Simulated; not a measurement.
## Run report: ZrHBr₃O, single-point calculation

- system: ZrHBr₃O, SMILES [OH][Zr]([Br])([Br])[Br]
- method: RKS B3LYP-D3/def2-mTZVP

The geometry comes from this level: PBE0-D4/def2-TZVP.

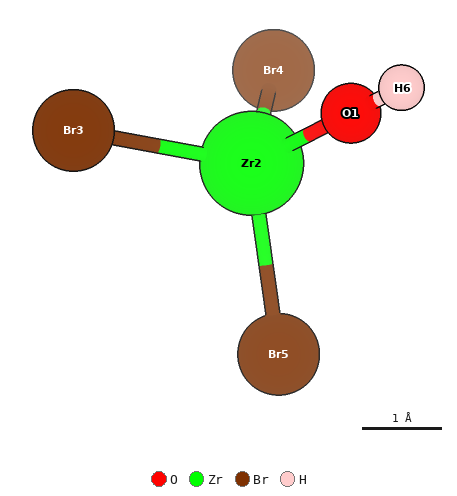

*The structure (ball-and-stick view, seen at a tilt; atoms are numbered from 1 in the order of the input). Sticks mark near contacts.*

Input file:
```yaml
crystal:
  periodic: [false, false, false]
  atoms:
    - {symbol: O, position_ang: [-0.020183, 0.199506, 1.482634]}
    - {symbol: Zr, position_ang: [0.004809, -0.050227, -0.374410]}
    - {symbol: Br, position_ang: [1.872706, -1.587513, -0.961542]}
    - {symbol: Br, position_ang: [-2.164316, -1.040235, -1.089843]}
    - {symbol: Br, position_ang: [0.338848, 2.152300, -1.485424]}
    - {symbol: H, position_ang: [-0.031856, 0.326169, 2.428575]}
basis:
  gaussian: {orbitals: def2-mTZVP}
hamiltonian: {xc: {name: B3LYP-D3}}
accuracy: high
output: {forces: true}
```

Machine: 4 threads of Arm Neoverse V2, 23 GiB of memory available, shared host.

Launched with:
```bash
dft run in.yaml --threads 4 --pin off --events-out ev --progress --plain --max-ram 11315MiB
```

Log:
```
Error: YAML parse error: error: line 12 column 19: hamiltonian.xc: no functional is named "B3LYP-D3"; the names, which are not case-sensitive, are SVWN5, SPW92, PBE, PBE0, PBEsol, revPBE, revPBE0, RPBE, rPW86-PBE, HSE06, wPBEh, LC-wPBE, HISS, HF, BLYP, B3LYP, B3LYP5, BHLYP, CAM-B3LYP, r2SCAN, r2SCANh, r2SCAN0, r2SCAN50, B97, wB97, wB97X, wB97X-V, B97M-V, wB97M-V, B2PLYP, B2GP-PLYP, PBE0-DH, PBE-QIDH
  --> <input>:12:19
   |
10 | basis:
11 |   gaussian: {orbitals: def2-mTZVP}
12 | hamiltonian: {xc: {name: B3LYP-D3}}
   |                   ^ hamiltonian.xc: no functional is named "B3LYP-D3"; the names, which are not case-sensitive, are SVWN5, SPW92, PBE, PBE0, PBEsol, revPBE, revPBE0, RPBE, rPW86-PBE, HSE06, wPBEh, LC-wPBE, HISS, HF, BLYP, B3LYP, B3LYP5, BHLYP, CAM-B3LYP, r2SCAN, r2SCANh, r2SCAN0, r2SCAN50, B97, wB97, wB97X, wB97X-V, B97M-V, wB97M-V, B2PLYP, B2GP-PLYP, PBE0-DH, PBE-QIDH
13 | accuracy: high
14 | output: {forces: true}
   |
```

Outcome:

```tsv
quantity	value
outcome	refused by the program
```

Diagnosis:

This input holds a deliberate fault: method. The program refused the input: “YAML parse error: error: line 12 column 19: hamiltonian.xc: no functional is named "B3LYP-D3" …”

Run time: the run behind this (6 atoms in its input) lasted 0.05 s of wall time on 4 threads of Arm Neoverse V2. The machine was shared, and the program was a development build.
